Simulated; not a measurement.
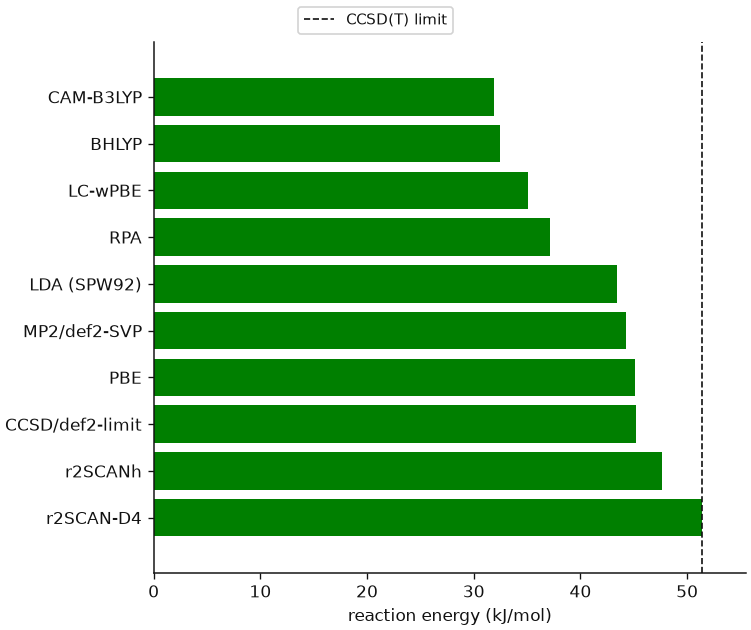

Electronic reaction energy of SnH₄S₃ ([SH][SnH]([SH])[SH]) + H₂ ([H][H]) → SnH₄S₂ ([SH][SnH2][SH]) + H₂S (S) (SMILES in brackets) at several levels (functionals in def2-TZVPP unless a basis is named), isolated molecules at PBE0-D4 triple-zeta geometries, minima by their frequencies, no zero-point or thermal terms. The line is frozen-core CCSD(T) at the basis limit (MP2 extrapolated from triple and quadruple zeta, plus CCSD(T) less MP2 in a smaller set). RPA holds a correlation term that converges slowly with the basis, so part of the distance to the limit is basis error. No dispersion term is added to CAM-B3LYP, BHLYP, LC-wPBE, PBE and r2SCANh. The distance of MP2/def2-SVP to the limit includes basis error. Core potentials past Kr. The limit lies 9.6 kJ/mol from CCSD(T)/def2-TZVPP, so the line itself is uncertain by a part of that.

### What do zero-point energy and temperature add?

Zero-point change 7.0 kJ/mol; at 298.15 K and 1 bar the CCSD(T) limit plus thermal terms gives an enthalpy of reaction of 54.2 and a free energy of 43.1 kJ/mol (harmonic PBE0-D4 modes, ideal gas).

### Give the values.

```csv
level,kJ/mol,less CCSD(T) limit
CAM-B3LYP,31.9,−19.5
BHLYP,32.4,−19.0
LC-wPBE,35.1,−16.3
RPA,37.2,−14.3
LDA (SPW92),43.4,−8.0
MP2/def2-SVP,44.3,−7.2
PBE,45.1,−6.3
CCSD/def2-limit,45.2,−6.2
r2SCANh,47.7,−3.8
r2SCAN-D4,51.4,−0.1
CCSD(T) limit,51.4,0.0
```

Known limits of this run: outer-core shells are correlated without core-valence functions, which makes the correlated values less sure; spin-orbit coupling is left out, and with Sn it can shift these values.
